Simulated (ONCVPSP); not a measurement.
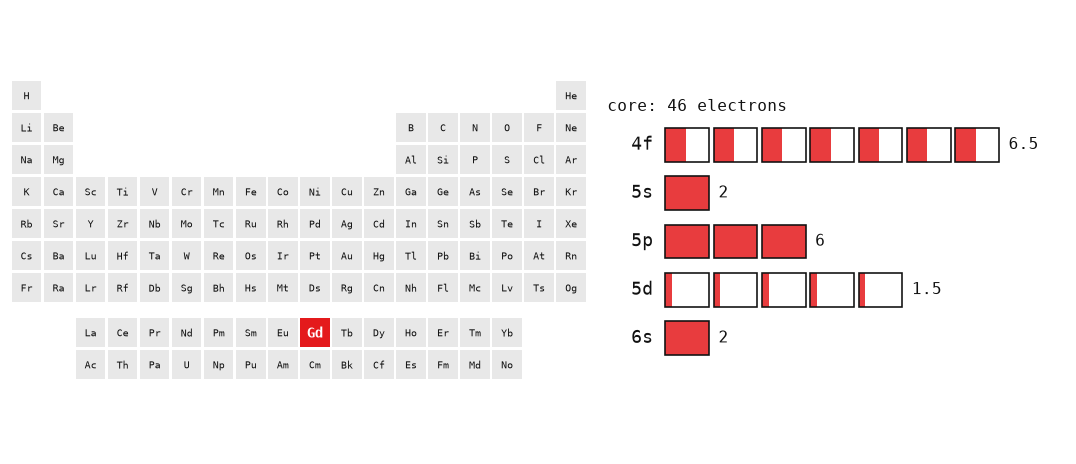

Left, the place of gadolinium in the periodic table; right, the valence shells of the reference configuration: a box for each of the 2l + 1 orbitals, shaded by the share of the shell that is filled, with the electron count at the right.

# Pseudopotential generation: Gd (part 1 of 2)

System: gadolinium (Gd, Z = 64), core [Kr] 4d10, reference valence 4f6.5 5s2 5p6 5d1.5 6s2, valence charge 18.
Method: ONCV potential, PBEsol, fully relativistic, made with ONCVPSP 4.0.1.

### Input file
```
# ATOM AND REFERENCE CONFIGURATION
# atsym  z   nc   nv     iexc    psfile
  Gd 64.00    9    5  -116133      upf
#
#   n    l    f
    1    0    2.00
    2    0    2.00
    2    1    6.00
    3    0    2.00
    3    1    6.00
    3    2   10.00
    4    0    2.00
    4    1    6.00
    4    2   10.00
    4    3    6.50
    5    0    2.00
    5    1    6.00
    5    2    1.50
    6    0    2.00
#
# PSEUDOPOTENTIAL AND OPTIMIZATION
# lmax
    3
#
#   l,   rc,      ep,       ncon, nbas, qcut
    0    1.75    0.00    4    7    6.60
    1    2.10    0.00    3    7    8.30
    2    2.90    0.00    3    7    4.40
    3    1.05    0.00    4    8   14.30
#
# LOCAL POTENTIAL
# lloc, lpopt,  rc(5),   dvloc0
    4    5    0.85    0.00
#
# VANDERBILT-KLEINMAN-BYLANDER PROJECTORs
# l, nproj, debl
    0    3    2.60
    1    2    3.40
    2    1    2.70
    3    2    1.50
#
# MODEL CORE CHARGE
# icmod, fcfact, rcfact
    1    0.50    0.00
#
# LOG DERIVATIVE ANALYSIS
# epsh1, epsh2, depsh
   -3.00    5.00    0.02
#
# OUTPUT GRID
# rlmax, drl
    6.00    0.01
#
# TEST CONFIGURATIONS
# ncnf
    4
# nvcnf
#   n    l    f
    5
    4    3    7.00
    5    0    2.00
    5    1    6.00
    5    2    1.00
    6    0    2.00
#
    5
    4    3    7.00
    5    0    2.00
    5    1    6.00
    5    2    1.00
    6    0    1.00
#
    5
    4    3    7.00
    5    0    2.00
    5    1    6.00
    5    2    1.00
    6    0    0.00
#
    5
    4    3    7.00
    5    0    2.00
    5    1    5.00
    5    2    1.00
    6    0    2.00
#
```

Hardware: 1 CPU thread, shared host.

Launched with:
```bash
oncvpspr.x < Gd.dat > Gd.out
```

### The program's output (extracts)
```
ONCVPSP  (Optimized Norm-Conservinng Vanderbilt PSeudopotential)
relativistic version 4.0.1

#   n    l    f        energy (Ha)
    1    0    2.00    -1.8387408D+03
    2    0    2.00    -3.0357633D+02
    2    1    6.00    -2.6271994D+02    -2.8827564D+02
    3    0    2.00    -6.7419214D+01
    3    1    6.00    -5.5549152D+01    -6.0790046D+01
    3    2   10.00    -4.2956536D+01    -4.4098505D+01
    4    0    2.00    -1.3686446D+01
    4    1    6.00    -9.9333457D+00    -1.1105505D+01
    4    2   10.00    -5.4671286D+00    -5.6796041D+00
    4    3    6.50    -4.2483338D-01    -4.5368650D-01
    5    0    2.00    -1.8917782D+00
    5    1    6.00    -1.0047947D+00    -1.1710035D+00
    5    2    1.50    -1.0877315D-01    -1.2009260D-01
    6    0    2.00    -1.5832813D-01

Reference configufation results
  iterations    34
  all-electron total energy (Ha)   -1.12761061D+04

Begin loop to  construct optimized pseudo wave functions
and semi-local pseudopoentials for all angular momenta

   Wellstate for l =  0  n =  7 kap= -1
     eigenvalue =   2.4417
     asymptotic potential =   2.9417
     half-point radius =  2.9777

Calculating optimized projector #   1

 for l=   0

    Fraction of norm inside rc  0.845951
    Optimizing pswf for qcut=   6.61 a_B^-1,  ecut=  21.82 Ha
    Residual kinetic energy error=  1.45D-05 Ha

    Energy error per electron        Cutoff
         Ha          eV             Ha
         0.01000     0.27211       13.34
         0.00100     0.02721       16.83
         0.00010     0.00272       19.56
         0.00001     0.00027       24.60

Calculating optimized projector #   2

 for l=   0

    Fraction of norm inside rc  0.041924
    Optimizing pswf for qcut=   6.61 a_B^-1,  ecut=  21.82 Ha
    Residual kinetic energy error=  6.08D-06 Ha

    Energy error per electron        Cutoff
         Ha          eV             Ha
         0.01000     0.27211       10.33
         0.00100     0.02721       14.97
         0.00010     0.00272       18.41
         0.00001     0.00027       21.19

Calculating optimized projector #   3

 for l=   0

    Fraction of norm inside rc  0.111152
    Optimizing pswf for qcut=   6.61 a_B^-1,  ecut=  21.82 Ha
    Residual kinetic energy error=  1.58D-04 Ha

    Energy error per electron        Cutoff
         Ha          eV             Ha
         0.01000     0.27211       14.71
         0.00100     0.02721       18.95
         0.00010     0.00272       23.26
         0.00001     0.00027       34.99

   Wellstate for l =  1  n =  7 kap= -2
     eigenvalue =   2.3952
     asymptotic potential =   2.8952
     half-point radius =  3.3574

Calculating optimized projector #   1

 for l=   1

    Fraction of norm inside rc  0.842357
    Optimizing pswf for qcut=   8.29 a_B^-1,  ecut=  34.37 Ha
    Residual kinetic energy error=  5.42D-09 Ha

    Energy error per electron        Cutoff
         Ha          eV             Ha
         0.01000     0.27211       13.59
         0.00100     0.02721       19.09
         0.00010     0.00272       23.30
         0.00001     0.00027       26.67

Calculating optimized projector #   2

 for l=   1

    Fraction of norm inside rc  0.178635
    Optimizing pswf for qcut=   8.29 a_B^-1,  ecut=  34.37 Ha
    Residual kinetic energy error=  1.33D-09 Ha

    Energy error per electron        Cutoff
         Ha          eV             Ha
         0.01000     0.27211       15.28
         0.00100     0.02721       20.92
         0.00010     0.00272       24.58
         0.00001     0.00027       27.32

   Wellstate for l =  1  n =  7 kap=  1
     eigenvalue =   2.2290

Calculating optimized projector #   1

 for l=   1

    Fraction of norm inside rc  0.884207
    Optimizing pswf for qcut=   8.29 a_B^-1,  ecut=  34.37 Ha
    Residual kinetic energy error=  5.71D-09 Ha

    Energy error per electron        Cutoff
         Ha          eV             Ha
         0.01000     0.27211       12.98
         0.00100     0.02721       18.92
         0.00010     0.00272       23.24
         0.00001     0.00027       26.66

Calculating optimized projector #   2

 for l=   1

    Fraction of norm inside rc  0.201756
    Optimizing pswf for qcut=   8.29 a_B^-1,  ecut=  34.37 Ha
    Residual kinetic energy error=  2.39D-09 Ha

    Energy error per electron        Cutoff
         Ha          eV             Ha
         0.01000     0.27211       14.77
         0.00100     0.02721       21.00
         0.00010     0.00272       24.74
         0.00001     0.00027       27.59

Calculating optimized projector #   1

 for l=   2

    Fraction of norm inside rc  0.644367
    Optimizing pswf for qcut=   4.40 a_B^-1,  ecut=   9.68 Ha
    Residual kinetic energy error=  6.40D-06 Ha

    Energy error per electron        Cutoff
         Ha          eV             Ha
         0.01000     0.27211        5.30
         0.00100     0.02721        6.93
         0.00010     0.00272        8.39
         0.00001     0.00027        9.68

Calculating optimized projector #   1

 for l=   2

    Fraction of norm inside rc  0.672002
    Optimizing pswf for qcut=   4.40 a_B^-1,  ecut=   9.68 Ha
    Residual kinetic energy error=  8.09D-06 Ha

    Energy error per electron        Cutoff
         Ha          eV             Ha
         0.01000     0.27211        5.45
         0.00100     0.02721        7.06
         0.00010     0.00272        8.50
         0.00001     0.00027        9.82

   Wellstate for l =  3  n =  5 kap= -4
     eigenvalue =   1.0752
     asymptotic potential =   1.5752
     half-point radius =  3.2477

Calculating optimized projector #   1

 for l=   3

    Fraction of norm inside rc  0.751167
    Optimizing pswf for qcut=  14.28 a_B^-1,  ecut= 101.98 Ha
    Residual kinetic energy error=  5.74D-04 Ha

    Energy error per electron        Cutoff
         Ha          eV             Ha
         0.01000     0.27211       86.98
         0.00100     0.02721       98.47
         0.00010     0.00272      226.75
         0.00001     0.00027      312.21

Calculating optimized projector #   2

 for l=   3

    Fraction of norm inside rc  0.063626
    Optimizing pswf for qcut=  14.28 a_B^-1,  ecut= 101.98 Ha
    Residual kinetic energy error=  1.80D-04 Ha

    Energy error per electron        Cutoff
         Ha          eV             Ha
         0.01000     0.27211       79.26
         0.00100     0.02721       93.35
         0.00010     0.00272      107.25
         0.00001     0.00027      191.37

   Wellstate for l =  3  n =  5 kap=  3
     eigenvalue =   1.0463

Calculating optimized projector #   1

 for l=   3

    Fraction of norm inside rc  0.759023
    Optimizing pswf for qcut=  14.28 a_B^-1,  ecut= 101.98 Ha
    Residual kinetic energy error=  5.95D-04 Ha

    Energy error per electron        Cutoff
         Ha          eV             Ha
         0.01000     0.27211       87.17
         0.00100     0.02721       98.76
         0.00010     0.00272      227.87
         0.00001     0.00027      313.22

Calculating optimized projector #   2

 for l=   3

    Fraction of norm inside rc  0.062029
    Optimizing pswf for qcut=  14.28 a_B^-1,  ecut= 101.98 Ha
    Residual kinetic energy error=  1.86D-04 Ha

    Energy error per electron        Cutoff
         Ha          eV             Ha
         0.01000     0.27211       79.37
         0.00100     0.02721       93.46
         0.00010     0.00272      107.78
         0.00001     0.00027      192.85

Construct Vanderbilt / Kleinmman-Bylander projectors

B matrix Hermiticity error, ll=  0  kap= -1
   1   2    1.5658D-04
   1   3   -6.1139D-04
   2   3    1.2372D-04

  Orthonormal projector coefficients  2.1306E+01  2.8680E+00  5.1766E-01

B matrix Hermiticity error, ll=  1  kap= -2
   1   2   -3.9477D-04

  Orthonormal projector coefficients  1.5266E+01  1.2850E+00

B matrix Hermiticity error, ll=  1  kap=  1
   1   2   -4.4132D-04

  Orthonormal projector coefficients  1.5687E+01  1.3449E+00

B matrix Hermiticity error, ll=  3  kap= -4
   1   2    3.1938D-04

  Orthonormal projector coefficients -1.7059E+01 -6.4634E+00

B matrix Hermiticity error, ll=  3  kap=  3
   1   2    3.2513D-04

  Orthonormal projector coefficients -1.7167E+01 -6.5235E+00

 Orthonormal scalar projector coefficients, l =  1
  1.5384E+01  1.3181E+00  8.3372E-03  1.8108E-04

 Orthonormal spin-orbit projector coefficients, l =  1
 -9.7246E-01  6.3125E-01  2.7794E-02 -7.1770E-03

 Orthonormal scalar projector coefficients, l =  2
  5.7636E+00  5.5109E-04

 Orthonormal spin-orbit projector coefficients, l =  2
 -1.1299E-01  1.8741E-02

 Orthonormal scalar projector coefficients, l =  3
 -1.7105E+01 -6.4892E+00 -3.4990E-05 -8.1679E-07

 Orthonormal spin-orbit projector coefficients, l =  3
  3.4621E-02  1.8575E-02 -5.1239E-03 -1.0697E-04

Model core correction analysis
  based on d2Exc/dn_idn_j

d2excae - all-electron derivatives

   -1.893505D-02   -1.021944D-02   -7.556367D-03   -2.515971D-03
   -8.201670D-04
   -1.021846D-02   -2.001843D-02   -1.735373D-02   -6.785393D-03
   -1.228347D-03
   -7.555604D-03   -1.735891D-02   -1.709766D-02   -8.992476D-03
   -1.660791D-03
   -2.541264D-03   -6.862308D-03   -9.200868D-03   -9.406807D-03
   -3.271958D-03
   -8.681079D-04   -1.348464D-03   -2.035060D-03   -3.999981D-03
   -2.510676D-03

d2excps - pseudofunction derivatives with no core correction

   -5.412573D-02   -1.879150D-02   -1.307581D-02   -3.386528D-03
   -1.596878D-03
   -1.879029D-02   -2.889467D-02   -2.466797D-02   -9.349905D-03
   -1.767036D-03
   -1.307491D-02   -2.467557D-02   -2.382207D-02   -1.239369D-02
   -2.268758D-03
   -3.423025D-03   -9.460891D-03   -1.269461D-02   -1.335437D-02
   -4.431574D-03
   -1.666126D-03   -1.940405D-03   -2.809359D-03   -5.483379D-03
   -3.428862D-03

rms 2nd derivative error    8.339699E-03

Polynomial model core charge

d2excps - pseudofunction derivatives with core correction

   -2.626504D-02   -1.337130D-02   -9.922832D-03   -2.997010D-03
   -1.065413D-03
   -1.336979D-02   -2.530484D-02   -2.254145D-02   -9.053505D-03
   -1.446434D-03
   -9.921646D-03   -2.254890D-02   -2.258839D-02   -1.224563D-02
   -2.076039D-03
   -3.033466D-03   -9.164453D-03   -1.254655D-02   -1.335583D-02
   -4.401986D-03
   -1.134610D-03   -1.619773D-03   -2.616641D-03   -5.453802D-03
   -3.400288D-03

rms 2nd derivative error    3.162082E-03

Pseudoatom total energy -109.613993

Diagnostic tests using Vanderbilt-Kleinman-Bylander pseudopotentials
  relativistic with J = L +/- 1/2 projectors

   l  kap   rcore       rmatch      e in        delta e    norm test   slope test

   0  -1   1.7564278   1.8097568  -1.8917782  -0.0000022   1.0001446   1.0001512
   0  -1   1.7564278   1.8097568  -0.1583281   0.0000032   1.0000502   1.0000438
run_diag_r: lschvkbbe ERROR   3   0  -1  60  2.44167186E+00  2.14750467E+00
   0  -1   1.7564278   1.8097568   2.4416719  -0.2941672   0.0321472   0.0193117

   1  -2   2.1016952   2.1655072  -1.0047947  -0.0000377   0.9996433   0.9996216
   1   1   2.1016952   2.1655072  -1.1710035  -0.0000042   1.0000479   1.0000452
   1  -2   2.1016952   2.1655072   2.3952053   0.0000566   1.0001641   1.0001641
   1   1   2.1016952   2.1655072   2.3324563   0.0000525   1.0001259   1.0001259

   2  -3   2.9030913   2.9912354  -0.1087732  -0.0000088   0.9999960   0.9999385
   2   2   2.9030913   2.9912354  -0.1200926  -0.0000131   0.9999956   0.9998971

   3  -4   1.0500355   1.0819168  -0.4248334  -0.0000239   1.0002966   1.0003500
   3   3   1.0500355   1.0819168  -0.4536865   0.0000765   1.0003444   1.0001830
   3  -4   1.0500355   1.0819168   1.0751666  -0.0000141   1.0005822   1.0005822
   3   3   1.0500355   1.0819168   1.0714427  -0.0000132   1.0005871   1.0005871

Diagnostic tests using Vanderbilt-Kleinman-Bylander pseudopotentials
  relativistic with scalar and spin-orbit non-local projectors

   l  kap   rcore       rmatch      e in        delta e    norm test   slope test

   0  -1   1.7564278   1.8097568  -1.8917782  -0.0000022   1.0001446   1.0001512
   0  -1   1.7564278   1.8097568  -0.1583281   0.0000032   1.0000502   1.0000438
run_diag_r: lschvkbbe ERROR   3   0  -1  60  2.44167186E+00  2.14750467E+00
   0  -1   1.7564278   1.8097568   2.4416719  -0.2941672   0.0321472   0.0193117

   1  -2   2.1016952   2.1655072  -1.0047947  -0.0007732   0.9997775   0.9991021
   1   1   2.1016952   2.1655072  -1.1710035  -0.0006786   1.0002363   0.9997604
   1  -2   2.1016952   2.1655072   2.3952053   0.0000243   1.0001324   1.0001324
   1   1   2.1016952   2.1655072   2.3324563   0.0000285   1.0001430   1.0001430

   2  -3   2.9030913   2.9912354  -0.1087732  -0.0001182   1.0001086   0.9991849
   2   2   2.9030913   2.9912354  -0.1200926  -0.0001319   1.0001349   0.9992210

   3  -4   1.0500355   1.0819168  -0.4248334  -0.0000230   1.0002966   1.0003507
   3   3   1.0500355   1.0819168  -0.4536865   0.0000774   1.0003444   1.0001836
   3  -4   1.0500355   1.0819168   1.0751666  -0.0000134   1.0005823   1.0005823
   3   3   1.0500355   1.0819168   1.0714427  -0.0000125   1.0005872   1.0005872

Ghost test for J = L + 1/2

 Testing for bound ghosts
   n   l    E NL Schr. Eq   E Basis Diag.   E Cutoff

       0                      -14.666898     85.36  WARNING - GHOST(-)
   1   0       -1.891780       -1.891775     85.36
   2   0       -0.158325       -0.067737     85.36

   2   1       -1.004832       -1.004810     50.65

   3   2       -0.108782       -0.107883     21.84

   4   3       -0.424857       -0.419660    352.56

 Testing for highly-localized positive-energy ghosts
       l    <radius>/rc     E Basis Diag.   E Cutoff

       1        0.187011       -0.896916     50.65  WARNING - GHOST(+)

       2        0.556775        1.380780     21.84  WARNING - GHOST(+)

Ghost test for J = L - 1/2

 Testing for bound ghosts
   n   l    E NL Schr. Eq   E Basis Diag.   E Cutoff

       0                      -14.666898     85.36  WARNING - GHOST(-)
   1   0       -1.891780       -1.891775     85.36
   2   0       -0.158325       -0.067737     85.36

   2   1       -1.171008       -1.170994     50.65

   3   2       -0.120106       -0.119387     21.84

   4   3       -0.453610       -0.448882    352.56

 Testing for highly-localized positive-energy ghosts
       l    <radius>/rc     E Basis Diag.   E Cutoff

       1        0.202866        0.435821     50.65  WARNING - GHOST(+)

       2        0.859893        1.560773     21.84  WARNING - GHOST(+)

Test configuration 0

   n   l kap    f        eae           eps        diff
   1   0  -1  2.0000-1838.74075329
   2   0  -1  2.0000 -303.57632520
   2   1  -2  4.0000 -262.71993937
   2   1   1  2.0000 -288.27564467
   3   0  -1  2.0000  -67.41921367
   3   1  -2  4.0000  -55.54915250
   3   1   1  2.0000  -60.79004611
   3   2  -3  6.0000  -42.95653586
   3   2   2  4.0000  -44.09850499
   4   0  -1  2.0000  -13.68644560
   4   1  -2  4.0000   -9.93334565
   4   1   1  2.0000  -11.10550491
   4   2  -3  6.0000   -5.46712864
   4   2   2  4.0000   -5.67960412
   4   3  -4  3.7143   -0.42483338   -0.42485727   -2.39E-05
   4   3   3  2.7857   -0.45368650   -0.45360998    7.65E-05
   5   0  -1  2.0000   -1.89177822   -1.89178038   -2.16E-06
   5   1  -2  4.0000   -1.00479466   -1.00483237   -3.77E-05
   5   1   1  2.0000   -1.17100352   -1.17100773   -4.21E-06
   5   2  -3  0.9000   -0.10877315   -0.10878191   -8.76E-06
   5   2   2  0.6000   -0.12009260   -0.12010571   -1.31E-05
   6   0  -1  2.0000   -0.15832813   -0.15832495    3.18E-06

    Total energies and differences
      AE_ref= -1.12761061E+04  AE_tst= -1.12761061E+04  dif=  0.00E+00
      PS_ref= -1.09613993E+02  PS_tst= -1.09613993E+02  dif= -3.27E-13
      PSP excitation error=  3.27E-13

Test configuration 1

   n   l kap    f        eae           eps        diff
   1   0  -1  2.0000-1838.61261711
   2   0  -1  2.0000 -303.43636604
   2   1  -2  4.0000 -262.58148108
   2   1   1  2.0000 -288.13836736
   3   0  -1  2.0000  -67.26036870
   3   1  -2  4.0000  -55.39050787
   3   1   1  2.0000  -60.63212940
   3   2  -3  6.0000  -42.79976918
   3   2   2  4.0000  -43.94207986
   4   0  -1  2.0000  -13.53888000
   4   1  -2  4.0000   -9.79036744
   4   1   1  2.0000  -10.95952075
   4   2  -3  6.0000   -5.32965103
   4   2   2  4.0000   -5.54102704
   4   3  -4  4.0000   -0.30808454   -0.30298047    5.10E-03
   4   3   3  3.0000   -0.33587375   -0.33065069    5.22E-03
   5   0  -1  2.0000   -1.82576859   -1.82362265    2.15E-03
   5   1  -2  4.0000   -0.95468094   -0.95420430    4.77E-04
   5   1   1  2.0000   -1.11533692   -1.11364555    1.69E-03
   5   2  -3  0.6000   -0.09000645   -0.09113548   -1.13E-03
   5   2   2  0.4000   -0.09988731   -0.10114901   -1.26E-03
   6   0  -1  2.0000   -0.15246768   -0.15218760    2.80E-04

    Total energies and differences
      AE_ref= -1.12761061E+04  AE_tst= -1.12762433E+04  dif= -1.37E-01
      PS_ref= -1.09613993E+02  PS_tst= -1.09749671E+02  dif= -1.36E-01
      PSP excitation error= -1.52E-03

Test configuration 2

   n   l kap    f        eae           eps        diff
   1   0  -1  2.0000-1838.84764846
   2   0  -1  2.0000 -303.67012350
   2   1  -2  4.0000 -262.81529293
   2   1   1  2.0000 -288.37225255
   3   0  -1  2.0000  -67.49376009
   3   1  -2  4.0000  -55.62390206
   3   1   1  2.0000  -60.86554348
   3   2  -3  6.0000  -43.03315334
   3   2   2  4.0000  -44.17546966
   4   0  -1  2.0000  -13.77235067
   4   1  -2  4.0000  -10.02386067
   4   1   1  2.0000  -11.19299582
   4   2  -3  6.0000   -5.56311965
   4   2   2  4.0000   -5.77449406
   4   3  -4  4.0000   -0.54138617   -0.53692809    4.46E-03
   4   3   3  3.0000   -0.56919731   -0.56462967    4.57E-03
   5   0  -1  2.0000   -2.05935637   -2.05749252    1.86E-03
   5   1  -2  4.0000   -1.18783159   -1.18752202    3.10E-04
   5   1   1  2.0000   -1.34874173   -1.34726345    1.48E-03
   5   2  -3  0.6000   -0.30524851   -0.30664643   -1.40E-03
   5   2   2  0.4000   -0.31681496   -0.31835792   -1.54E-03
   6   0  -1  1.0000   -0.34158947   -0.34126443    3.25E-04

    Total energies and differences
      AE_ref= -1.12761061E+04  AE_tst= -1.12759980E+04  dif=  1.08E-01
      PS_ref= -1.09613993E+02  PS_tst= -1.09504666E+02  dif=  1.09E-01
      PSP excitation error= -1.21E-03

Test configuration 3

   n   l kap    f        eae           eps        diff
   1   0  -1  2.0000-1839.12280964
   2   0  -1  2.0000 -303.94333907
   2   1  -2  4.0000 -263.08860057
   2   1   1  2.0000 -288.64567974
   3   0  -1  2.0000  -67.76605287
   3   1  -2  4.0000  -55.89619939
   3   1   1  2.0000  -61.13788717
   3   2  -3  6.0000  -43.30548938
   3   2   2  4.0000  -44.44782169
   4   0  -1  2.0000  -14.04480654
   4   1  -2  4.0000  -10.29639243
   4   1   1  2.0000  -11.46547313
   4   2  -3  6.0000   -5.83566497
   4   2   2  4.0000   -6.04702758
   4   3  -4  4.0000   -0.81348846   -0.80974365    3.74E-03
   4   3   3  3.0000   -0.84134988   -0.83750714    3.84E-03
   5   0  -1  2.0000   -2.33182432   -2.33024755    1.58E-03
   5   1  -2  4.0000   -1.45821809   -1.45807560    1.42E-04
   5   1   1  2.0000   -1.62007409   -1.61880296    1.27E-03
   5   2  -3  0.6000   -0.55067361   -0.55232843   -1.65E-03
   5   2   2  0.4000   -0.56410441   -0.56592075   -1.82E-03
   6   0  -1  0.0000   -0.54632179   -0.54632179    0.00E+00

    Total energies and differences
      AE_ref= -1.12761061E+04  AE_tst= -1.12755553E+04  dif=  5.51E-01
      PS_ref= -1.09613993E+02  PS_tst= -1.09062329E+02  dif=  5.52E-01
      PSP excitation error= -8.71E-04

Test configuration 4

psatom_r: WARNING lschvkbb convergence error n,l,kap,iter=   2   1  -2

/
ea(ii),et,emin,emax -1.290266E+00 -1.298310E+00 -1.298310E+00 -1.298310E+00

psatom_r: WARNING lschvkbb convergence error n,l,kap,iter=   4   3  -4

0
ea(ii),et,emin,emax -6.844036E-01 -6.159633E-01 -6.159633E-01 -6.159633E-01

psatom_r: WARNING lschvkbb convergence error n,l,kap,iter=   1   0  -1

0
ea(ii),et,emin,emax -2.186624E+00 -1.967961E+00 -1.967961E+00 -1.967961E+00

psatom_r: WARNING lschvkbb convergence error n,l,kap,iter=   2   1  -2

0
ea(ii),et,emin,emax -1.290266E+00 -1.419293E+00 -1.419293E+00 -1.419293E+00

psatom_r: WARNING lschvkbb convergence error n,l,kap,iter=   3   2  -3

0
ea(ii),et,emin,emax -3.654491E-01 -4.019940E-01 -4.019940E-01 -4.019940E-01

psatom_r: WARNING lschvkbb convergence error n,l,kap,iter=   2   0  -1

0
ea(ii),et,emin,emax -3.641734E-01 -3.277561E-01 -3.277561E-01 -3.277561E-01
run_config_r: WARNING for fully non-local PS atom,
 WARNING no output for configuration 5
```

(Continued in part 2.) Outcome of the run: generated, with a ghost state.

The ONCVPSP run behind this took 11 s (wall time) on one thread (processor not recorded).
